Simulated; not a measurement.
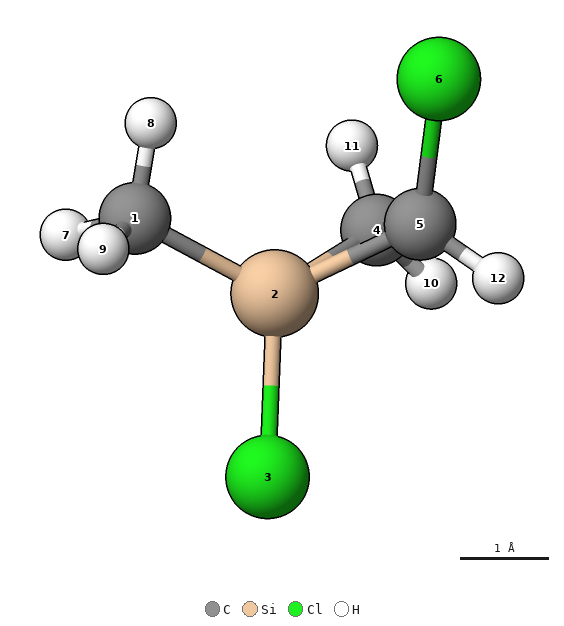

The structure as given in the input (ball-and-stick view, seen at a tilt; atoms are numbered from 1 in the order of the input). Bond lengths as drawn: Cl–Si 2.11 Å, C–C 1.58 Å, C–Cl 1.84 Å, C–H 1.10 to 1.11 Å and C–Si 1.85 to 1.87 Å.

Molecular dynamics of C$_{3}$H$_{6}$Cl$_{2}$Si (part 1 of 3)

The run: molecular dynamics of C$_{3}$H$_{6}$Cl$_{2}$Si, SMILES C[Si]1(Cl)CC1Cl. Method and program: RKS PBE/STO-3G.

One setting was made poor on purpose. It belongs to a series of runs on one base structure; here: dynamics from the start. Figures and captions count atoms from 1; the log counts them from 0 in places.

### The input
```yaml
crystal:
  periodic: [false, false, false]
  atoms:
    - { symbol: C, position_ang: [-0.882664, -0.889484, 1.421665] }
    - { symbol: Si, position_ang: [0.51599, -0.100955, 0.455487] }
    - { symbol: Cl, position_ang: [2.334143, -0.017852, 1.514943] }
    - { symbol: C, position_ang: [0.584632, -0.178518, -1.395203] }
    - { symbol: C, position_ang: [0.223499, 1.240667, -0.798382] }
    - { symbol: Cl, position_ang: [-1.443588, 1.924432, -1.162631] }
    - { symbol: H, position_ang: [-0.725922, -1.97558, 1.539894] }
    - { symbol: H, position_ang: [-1.830843, -0.725123, 0.879272] }
    - { symbol: H, position_ang: [-0.971225, -0.437911, 2.424667] }
    - { symbol: H, position_ang: [1.527206, -0.218413, -1.963846] }
    - { symbol: H, position_ang: [-0.237886, -0.703127, -1.908291] }
    - { symbol: H, position_ang: [0.983458, 2.026464, -0.973476] }
basis:
  gaussian: { orbitals: STO-3G }
hamiltonian:
  xc: pbe
md:
  timestep: 3.0
  n_steps: 40
  ensemble: nve
  temperature: 400.0
  initial_velocities: maxwell_boltzmann
  seed: 351780
scf:
  lower_state_search: "off"
```

Run on 1 thread of Arm Neoverse V1, 24 GiB of memory available, shared host.

Launch command:
```bash
dft run input.yaml --threads 1 --pin off --max-ram 2048MiB --backend cpu --events-out ev --progress --plain --runs-dir out
```

### Output
```
Engine: dft, aarch64-unknown-linux-gnu
Functional definition: PBE
  parameter kappa = 0.804
  parameter beta = 0.06672455060314922
  exchange = pbe_x(kappa = kappa, mu = beta*pi^2/3)
  correlation = pbe_c(beta = beta)
these checks for a lower state are left out or cut short: stability, starts, cluster_reference, orbital_swaps, neighbouring_geometries, increment
656 factors; integrals over basis functions are off by at most 8.5e-6 eV
mean field evaluation 1: about -35708.0760 eV, gradient 2.6e1 eV
mean field evaluation 2: about -35705.9983 eV, gradient 3.6e1 eV
mean field evaluation 4: about -35710.8454 eV, gradient 2.1e0 eV
mean field evaluation 8: about -35710.7440 eV, gradient 9.6e-2 eV
mean field evaluation 16: about -35710.7440 eV, gradient 2.3e-6 eV
mean field -35710.74404547 eV, -1312.3456380592 hartree, gradient 2.3e-6 eV, S^2 0.000000; 0 other end points of the search recorded, 0 dependent functions left out
the calculation of the forces begins
reference -35710.74407276 eV, -1312.3456390623 hartree; 36, 36 occupied and 12, 12 virtual orbitals, 656 factors
md step     0: t =     0.00 fs  T =   400.0 K  F+E_penalty+E_count = -35710.74404547 eV  E_kin = 0.517040 eV  conserved = -35710.22700547 eV  (14 SCF iters)
these checks for a lower state are left out or cut short: stability, starts, cluster_reference, orbital_swaps, neighbouring_geometries, increment
656 factors; integrals over basis functions are off by at most 9.2e-6 eV
mean field -35709.96390979 eV, -1312.3169686019 hartree, gradient 9.0e-7 eV, S^2 0.000000; 0 other end points of the search recorded, 0 dependent functions left out
[... from here on the field's lines of each further geometry are left out, up to the last ...]
md step     1: t =     3.00 fs  T =   309.2 K  F+E_penalty+E_count = -35709.96390979 eV  E_kin = 0.399636 eV  conserved = -35709.56427341 eV  (18 SCF iters)
md step     2: t =     6.00 fs  T =   166.7 K  F+E_penalty+E_count = -35708.62556226 eV  E_kin = 0.215524 eV  conserved = -35708.41003875 eV  (17 SCF iters)
md step     3: t =     9.00 fs  T =   836.7 K  F+E_penalty+E_count = -35709.79727546 eV  E_kin = 1.081494 eV  conserved = -35708.71578184 eV  (18 SCF iters)
md step     4: t =    12.00 fs  T = 10125.6 K  F+E_penalty+E_count = -35703.21754728 eV  E_kin = 13.088351 eV  conserved = -35690.12919631 eV  (18 SCF iters)
md step     5: t =    15.00 fs  T = 58349.8 K  F+E_penalty+E_count = -35691.67198927 eV  E_kin = 75.422961 eV  conserved = -35616.24902809 eV  (42 SCF iters)
md step     6: t =    18.00 fs  T = 74878.0 K  F+E_penalty+E_count = -35684.91820420 eV  E_kin = 96.787294 eV  conserved = -35588.13091052 eV  (64 SCF iters)
md step     7: t =    21.00 fs  T = 73990.9 K  F+E_penalty+E_count = -35684.22783369 eV  E_kin = 95.640645 eV  conserved = -35588.58718836 eV  (211 SCF iters)
md step     8: t =    24.00 fs  T = 75072.1 K  F+E_penalty+E_count = -35684.50753977 eV  E_kin = 97.038194 eV  conserved = -35587.46934606 eV  (108 SCF iters)
md step     9: t =    27.00 fs  T = 78388.6 K  F+E_penalty+E_count = -35681.29133656 eV  E_kin = 101.325167 eV  conserved = -35579.96616966 eV  (47 SCF iters)
md step    10: t =    30.00 fs  T = 76615.9 K  F+E_penalty+E_count = -35679.29007180 eV  E_kin = 99.033758 eV  conserved = -35580.25631353 eV  (63 SCF iters)
md step    11: t =    33.00 fs  T = 77520.7 K  F+E_penalty+E_count = -35680.27069420 eV  E_kin = 100.203262 eV  conserved = -35580.06743249 eV  (34 SCF iters)
md step    12: t =    36.00 fs  T = 165924.7 K  F+E_penalty+E_count = -35661.31788416 eV  E_kin = 214.474311 eV  conserved = -35446.84357267 eV  (35 SCF iters)
md step    13: t =    39.00 fs  T = 482455.5 K  F+E_penalty+E_count = -35670.22654959 eV  E_kin = 623.621925 eV  conserved = -35046.60462501 eV  (364 SCF iters)
md step    14: t =    42.00 fs  T = 481131.5 K  F+E_penalty+E_count = -35668.31926774 eV  E_kin = 621.910603 eV  conserved = -35046.40866458 eV  (83 SCF iters)
md step    15: t =    45.00 fs  T = 480207.9 K  F+E_penalty+E_count = -35667.20068145 eV  E_kin = 620.716745 eV  conserved = -35046.48393619 eV  (147 SCF iters)
md step    16: t =    48.00 fs  T = 479681.2 K  F+E_penalty+E_count = -35666.57903632 eV  E_kin = 620.035923 eV  conserved = -35046.54311289 eV  (322 SCF iters)
md step    17: t =    51.00 fs  T = 479342.7 K  F+E_penalty+E_count = -35666.18168386 eV  E_kin = 619.598349 eV  conserved = -35046.58333487 eV  (274 SCF iters)
md step    18: t =    54.00 fs  T = 478925.8 K  F+E_penalty+E_count = -35665.66972790 eV  E_kin = 619.059446 eV  conserved = -35046.61028208 eV  (492 SCF iters)
md step    19: t =    57.00 fs  T = 478278.1 K  F+E_penalty+E_count = -35664.77575967 eV  E_kin = 618.222301 eV  conserved = -35046.55345895 eV  (391 SCF iters)
md step    20: t =    60.00 fs  T = 477727.0 K  F+E_penalty+E_count = -35664.01049099 eV  E_kin = 617.509968 eV  conserved = -35046.50052264 eV  (133 SCF iters)
md step    21: t =    63.00 fs  T = 477691.2 K  F+E_penalty+E_count = -35663.93712421 eV  E_kin = 617.463590 eV  conserved = -35046.47353390 eV  (124 SCF iters)
md step    22: t =    66.00 fs  T = 478415.0 K  F+E_penalty+E_count = -35664.88224313 eV  E_kin = 618.399181 eV  conserved = -35046.48306254 eV  (2278 SCF iters)
md step    23: t =    69.00 fs  T = 479369.2 K  F+E_penalty+E_count = -35666.21181355 eV  E_kin = 619.632578 eV  conserved = -35046.57923508 eV  (106 SCF iters)
md step    24: t =    72.00 fs  T = 479721.9 K  F+E_penalty+E_count = -35666.67504542 eV  E_kin = 620.088572 eV  conserved = -35046.58647344 eV  (76 SCF iters)
md step    25: t =    75.00 fs  T = 479467.3 K  F+E_penalty+E_count = -35666.30277396 eV  E_kin = 619.759396 eV  conserved = -35046.54337770 eV  (212 SCF iters)
md step    26: t =    78.00 fs  T = 478789.2 K  F+E_penalty+E_count = -35665.41169301 eV  E_kin = 618.882893 eV  conserved = -35046.52879979 eV  (53 SCF iters)
md step    27: t =    81.00 fs  T = 477861.1 K  F+E_penalty+E_count = -35664.13610124 eV  E_kin = 617.683294 eV  conserved = -35046.45280684 eV  (55 SCF iters)
md step    28: t =    84.00 fs  T = 477474.5 K  F+E_penalty+E_count = -35663.56200014 eV  E_kin = 617.183543 eV  conserved = -35046.37845757 eV  (53 SCF iters)
md step    29: t =    87.00 fs  T = 477989.7 K  F+E_penalty+E_count = -35664.36054885 eV  E_kin = 617.849448 eV  conserved = -35046.51110045 eV  (57 SCF iters)
md step    30: t =    90.00 fs  T = 478353.1 K  F+E_penalty+E_count = -35664.84608333 eV  E_kin = 618.319192 eV  conserved = -35046.52689129 eV  (69 SCF iters)
md step    31: t =    93.00 fs  T = 478218.8 K  F+E_penalty+E_count = -35664.63235331 eV  E_kin = 618.145553 eV  conserved = -35046.48680025 eV  (65 SCF iters)
md step    32: t =    96.00 fs  T = 477957.1 K  F+E_penalty+E_count = -35664.26351827 eV  E_kin = 617.807360 eV  conserved = -35046.45615863 eV  (53 SCF iters)
md step    33: t =    99.00 fs  T = 477748.4 K  F+E_penalty+E_count = -35664.01955413 eV  E_kin = 617.537639 eV  conserved = -35046.48191525 eV  (41 SCF iters)
md step    34: t =   102.00 fs  T = 477604.3 K  F+E_penalty+E_count = -35663.78103558 eV  E_kin = 617.351252 eV  conserved = -35046.42978317 eV  (41 SCF iters)
md step    35: t =   105.00 fs  T = 477671.8 K  F+E_penalty+E_count = -35663.95699796 eV  E_kin = 617.438507 eV  conserved = -35046.51849086 eV  (40 SCF iters)
md step    36: t =   108.00 fs  T = 477413.7 K  F+E_penalty+E_count = -35663.59697727 eV  E_kin = 617.104880 eV  conserved = -35046.49209686 eV  (39 SCF iters)
md step    37: t =   111.00 fs  T = 476888.1 K  F+E_penalty+E_count = -35662.88682416 eV  E_kin = 616.425511 eV  conserved = -35046.46131353 eV  (40 SCF iters)
md step    38: t =   114.00 fs  T = 476447.1 K  F+E_penalty+E_count = -35662.30863471 eV  E_kin = 615.855548 eV  conserved = -35046.45308668 eV  (41 SCF iters)
the calculation of the forces begins
reference -35661.98064795 eV, -1310.5536162535 hartree; 36, 36 occupied and 12, 12 virtual orbitals, 597 factors
md step    39: t =   117.00 fs  T = 476178.1 K  F+E_penalty+E_count = -35661.98058073 eV  E_kin = 615.507809 eV  conserved = -35046.47277198 eV  (55 SCF iters)
these checks for a lower state are left out or cut short: stability, starts, cluster_reference, orbital_swaps, neighbouring_geometries, increment
597 factors; integrals over basis functions are off by at most 1.6e-5 eV
mean field -35661.62629371 eV, -1310.5405939755 hartree, gradient 3.8e-6 eV, S^2 0.000000; 0 other end points of the search recorded, 0 dependent functions left out
the calculation of the forces begins
reference -35661.62636114 eV, -1310.5405964535 hartree; 36, 36 occupied and 12, 12 virtual orbitals, 597 factors
md step    40: t =   120.00 fs  T = 475909.8 K  F+E_penalty+E_count = -35661.62629371 eV  E_kin = 615.161044 eV  conserved = -35046.46524980 eV  (54 SCF iters)
```

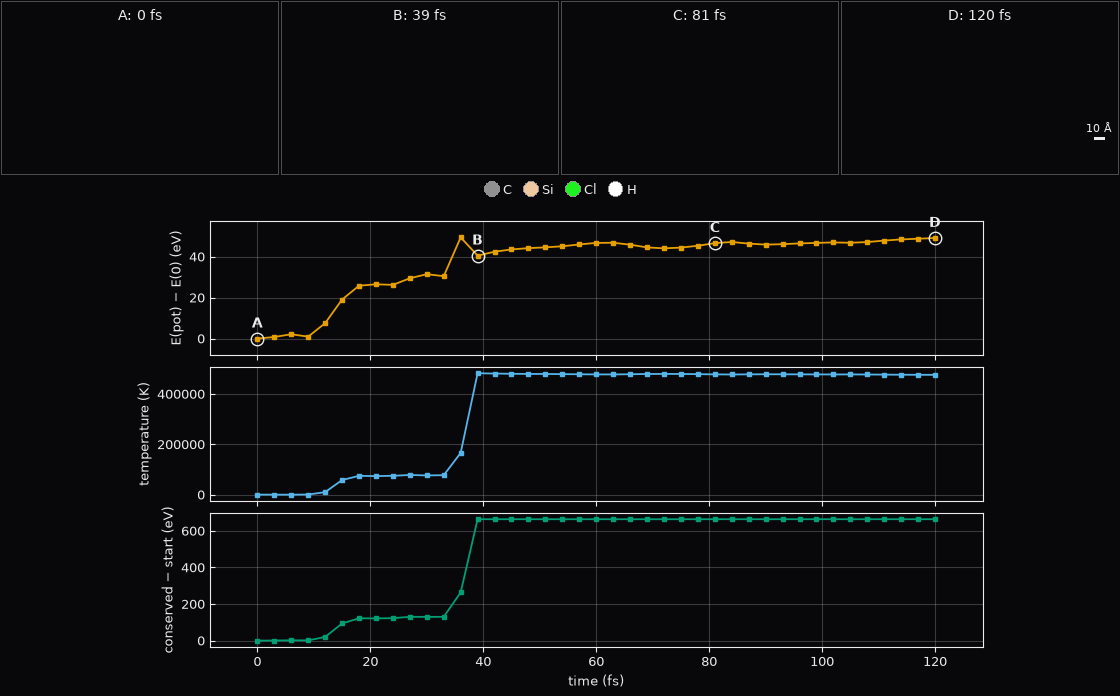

Frames of the molecular dynamics (ball-and-stick, seen at a tilt) above the curves, on which the letters mark them. The trajectory kept here has 41 frames over 120 fs. The temperature starts at 400 K, ranges from 167 to 482455 K and averages 477852 K over the second half. The potential energy ends 49.118 eV above its first value. The conserved quantity stays within 660 eV. After an unweighted best fit of the last frame on the first, the root-mean-square displacement is 80.97 Å, and H9 has moved furthest (233.70 Å).

```
Total energy: -35661.62636114 eV, -1310.5405964535 hartree
Atom 0 at     3.540523    18.808807    -7.764382 Å, force    -0.000173    -0.000509     0.000276 eV/Å
Atom 1 at     0.670286    -0.105621     1.566983 Å, force    -6.812812    -0.113177    -2.208037 eV/Å
Atom 2 at     2.517516     0.079102     2.148103 Å, force     4.408468     1.316828     1.446172 eV/Å
Atom 3 at    -1.171868     1.530255     0.873767 Å, force     2.638916    -1.534183     1.481118 eV/Å
Atom 4 at    -2.034175     2.187022     0.226533 Å, force     0.524713     0.985393    -4.496371 eV/Å
Atom 5 at    -1.812648     2.666813    -1.990751 Å, force    -0.759207    -0.655878     3.775133 eV/Å
Atom 6 at    17.363682   -70.115174     8.722578 Å, force    -0.000001     0.000003     0.000000 eV/Å
Atom 7 at     1.664830    -5.382021    -2.216204 Å, force     0.000249     0.001507     0.001861 eV/Å
Atom 8 at   -75.730388  -204.774224   133.777999 Å, force    -0.000001     0.000001    -0.000000 eV/Å
Atom 9 at    85.011844     3.562362   -45.762812 Å, force    -0.000001     0.000000     0.000002 eV/Å
Atom 10 at   -45.699595   -38.824758   -50.237551 Å, force     0.000001     0.000001     0.000000 eV/Å
Atom 11 at    13.492081    17.755799     1.811148 Å, force    -0.000151     0.000015    -0.000155 eV/Å
Dipole moment:     1.230960     7.532929    -1.158777 e Å
Checks for a lower state left out: stability, starts, cluster_reference, orbital_swaps, neighbouring_geometries, increment
```

### Trajectory as extended XYZ (Å, eV, eV/Å), 41 frames, from step=0 to step=40
```
12
Properties=species:S:1:pos:R:3:forces:R:3 step=0 time_fs=0.0 energy=-35710.74404 temperature=400.0
C    -0.8827   -0.8895    1.4217   -0.0156  -0.0102   0.0083
Si    0.5160   -0.1010    0.4555    0.0031   0.0057  -0.0095
Cl    2.3341   -0.0179    1.5149   -0.0031  -0.0008  -0.0023
C     0.5846   -0.1785   -1.3952    0.0004   0.0070   0.0115
C     0.2235    1.2407   -0.7984   -0.0019  -0.0018   0.0070
Cl   -1.4436    1.9244   -1.1626   -0.0003   0.0021  -0.0014
H    -0.7259   -1.9756    1.5399   -0.0043   0.0165   0.0004
H    -1.8308   -0.7251    0.8793    0.0160  -0.0050   0.0081
H    -0.9712   -0.4379    2.4247    0.0027  -0.0055  -0.0131
H     1.5272   -0.2184   -1.9638    0.0018  -0.0016  -0.0030
H    -0.2379   -0.7031   -1.9083    0.0003  -0.0029  -0.0038
H     0.9835    2.0265   -0.9735    0.0010  -0.0035  -0.0021
12
Properties=species:S:1:pos:R:3:forces:R:3 step=1 time_fs=3.0 energy=-35709.96391 temperature=309.2
C    -0.8686   -0.8900    1.4311   -0.4721   3.1808  -0.4408
Si    0.5072   -0.0929    0.4457    0.2439  -0.6059   0.3044
Cl    2.3325   -0.0209    1.5196   -0.2169   0.0163  -0.1132
C     0.5979   -0.1732   -1.3929   -5.9179  -1.4440   0.3233
C     0.2179    1.2350   -0.8025    1.5206   1.5562  -0.1269
Cl   -1.4417    1.9219   -1.1619    0.0058   0.1393  -0.0631
H    -0.8244   -1.8988    1.5616    1.2385  -4.2597   0.5030
H    -1.8382   -0.8227    0.9092   -0.1195   1.0892   0.1977
H    -0.8515   -0.4505    2.4431   -0.6016   0.2315  -0.1578
H     1.4285   -0.1680   -1.9658    4.1500  -0.0385  -2.3666
H    -0.2575   -0.7424   -2.0129    1.8649   1.3906   1.8215
H     1.0657    2.0333   -0.9432   -1.6958  -1.2557   0.1185
12
Properties=species:S:1:pos:R:3:forces:R:3 step=2 time_fs=6.0 energy=-35708.62556 temperature=166.7
C    -0.8580   -0.8676    1.4373   -0.1945  -5.6881   0.6314
Si    0.4991   -0.0868    0.4369    0.7339  -0.8216   0.5940
Cl    2.3303   -0.0240    1.5240   -0.3865   0.0186  -0.2413
C     0.5684   -0.1783   -1.3883    7.6602   2.4786  -1.6650
C     0.2233    1.2405   -0.8075   -2.1809  -1.8730   0.3456
Cl   -1.4397    1.9197   -1.1614    0.0607   0.2582  -0.0504
H    -0.8162   -2.1889    1.6267    0.6228   4.8571  -0.7935
H    -1.8559   -0.8264    0.9562    0.0687   0.9139   0.2871
H    -0.7836   -0.4432    2.4480   -0.7057   0.1610   0.2362
H     1.6872   -0.1209   -2.1717   -4.0773  -0.3966   3.3465
H    -0.1164   -0.6619   -1.9606   -3.3291  -2.0733  -2.1506
H     1.0018    1.9319   -0.9027    1.7278   2.1652  -0.5398
12
Properties=species:S:1:pos:R:3:forces:R:3 step=3 time_fs=9.0 energy=-35709.79727 temperature=836.7
C    -0.8487   -0.8863    1.4481   -0.1710  -2.4944   1.4571
Si    0.4933   -0.0832    0.4300    0.7211  -1.0054   0.9833
Cl    2.3271   -0.0270    1.5277   -0.4638   0.0430  -0.2958
C     0.5942   -0.1655   -1.3957    0.2766  -1.7737  -5.2698
C     0.2129    1.2325   -0.8101    1.7045   1.9237  -0.0891
Cl   -1.4376    1.9182   -1.1610   -0.1883   0.3253  -0.1298
H    -0.7544   -2.0607    1.6234    0.2349   2.6385  -0.6002
H    -1.8677   -0.7514    1.0279    0.2649   0.3758   0.0696
H    -0.7764   -0.4220    2.4732   -0.4246  -0.3216  -0.7038
H     1.5948   -0.1080   -2.0893   -2.4682  -0.3837   2.1460
H    -0.2621   -0.7600   -2.0936    2.4584   1.8643   2.4801
H     1.0868    2.0170   -0.9087   -1.9444  -1.1919  -0.0478
```

The PBE/STO-3G dynamics run behind this (12 atoms in its input) needed 6 min on one thread of Arm Neoverse V1. The machine was shared, so the time is rough. The program was a development build.
